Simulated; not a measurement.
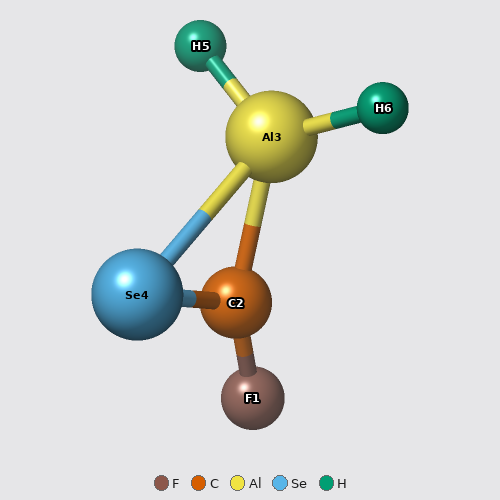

The system is CH₂AlFSe (SMILES F[C]([AlH2])=[Se]) with the probe H; the picture shows it without the atoms that are moved over the map. 
- The probe is moved over a plane parallel to the molecule's main plane, 3.92 Å above it.
- The first coordinate is: x of the probe's H atom; the second: y of the probe's H atom.
- Nothing is relaxed (molecule and probe rigid).
- The scan uses an 11 × 9 grid. At 7 points there is no value.
- Energies: kJ/mol, counted from the lowest grid point.
- These are results of UKS PBE-D4/def2-SVP, not measurements.

Range: x of the probe's H atom from −3.45 to 3.45 Å; y of the probe's H atom from −2.76 to 2.76 Å.

What will the energy surface look like?

The lowest grid point is at x of the probe's H atom = 0.69 Å, y of the probe's H atom = −0.69 Å [nearest 1 H at 3.48 Å]. It is the only kind of minimum in the scanned range. The highest grid point, x of the probe's H atom = −3.45 Å, y of the probe's H atom = 2.76 Å, lies 1.72 kJ/mol above the lowest. Fitted over the points near the minimum, the curvatures are about 0.0032 and 0.008 eV/Å² along the soft and the stiff direction.

| y of the probe's H atom ↓, x of the probe's H atom → | −3.45 | −2.76 | −2.07 | −1.38 | −0.69 | 0.00 | 0.69 | 1.38 | 2.07 | 2.76 | 3.45 |
| --- | --- | --- | --- | --- | --- | --- | --- | --- | --- | --- | --- |
| 2.76 | 1.72 | 1.63 | 1.49 | 1.31 | 1.11 | 0.94 | 0.86 | 0.89 | 0.97 | 1.02 | 1.11 |
| 2.07 | 1.66 | 1.52 | 1.31 | 1.07 | 0.83 | – | 0.67 | 0.88 | 1.04 | 1.03 | 1.02 |
| 1.38 | 1.60 | 1.40 | 1.13 | 0.84 | 0.56 | 0.39 | 0.51 | 0.89 | 1.12 | 1.09 | 1.00 |
| 0.69 | 1.55 | 1.31 | 1.01 | 0.69 | 0.39 | – | 0.28 | 0.66 | 0.97 | – | 0.96 |
| 0.00 | 1.54 | 1.29 | 0.96 | 0.64 | 0.34 | 0.09 | 0.04 | 0.27 | 0.58 | 0.76 | 0.89 |
| −0.69 | 1.55 | 1.31 | 0.99 | 0.65 | 0.37 | 0.13 | 0.00 | – | 0.34 | 0.64 | 0.92 |
| −1.38 | 1.60 | 1.38 | 1.07 | 0.74 | 0.46 | 0.26 | 0.15 | 0.21 | 0.45 | 0.77 | 1.08 |
| −2.07 | 1.64 | – | 1.20 | – | 0.63 | 0.45 | 0.40 | 0.50 | 0.73 | – | 1.29 |
| −2.76 | 1.69 | 1.56 | 1.35 | 1.10 | 0.88 | 0.74 | 0.72 | 0.83 | 1.03 | 1.27 | 1.48 |

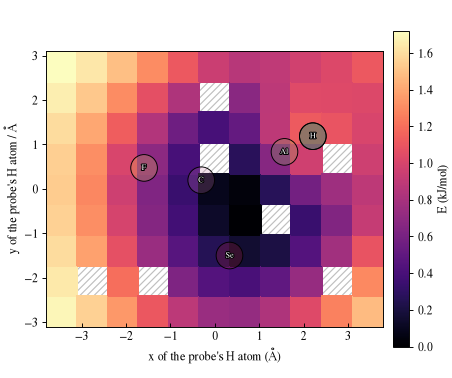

The picture shows one coloured cell a grid point, labelled circles for the molecule's atoms, projected on the plane, hatched blanks where no value was computed.

Each point was launched as `dft run input.yaml --threads 1 --pin off --max-ram 2560MiB --backend cpu --events-out ev --progress --plain --runs-dir out`. Time for the 92 points that were run: 14 min on 1 thread of Intel(R) Xeon(R) Platinum 8259CL CPU @ 2.50GHz (Skylake/Cascade Lake), with other jobs on the host.
